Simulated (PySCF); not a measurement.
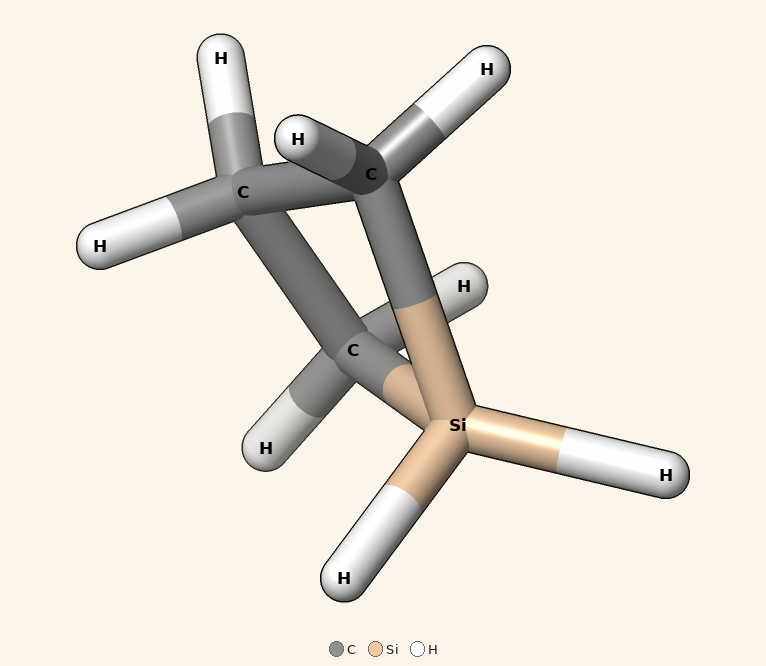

The computed structure is the end point of a PBE0-D3(BJ)/def2-SVP optimisation. No frequency run is at hand to confirm it as a minimum. Level of theory: ωB97X-D/def2-SVPD in acetonitrile (IEF-PCM) (PySCF 2.14.0). Excitations: vertical, linear response.

Computed properties:

The species is C₃H₈Si (`C1C[SiH2]C1`).
- dipole moment: 0.63 D
- HOMO energy (Kohn–Sham orbital): −9.63 eV
- LUMO energy (Kohn–Sham orbital): 2.14 eV
- HOMO–LUMO gap: 11.77 eV
- mean static polarisability: 84.7 bohr³
- lowest vertical singlet excitation: 7.13 eV
- its oscillator strength: 0.026
- brightest of the 6 lowest singlets: 7.71 eV
- its oscillator strength: 0.13

Timing: the TDDFT wB97X-D/def2-SVPD run behind this (12 atoms in its input) took 7.8 s (wall time) on one thread of AMD EPYC 9R14, with a peak memory of 0.67 GiB. The host was shared, so the time is rough.
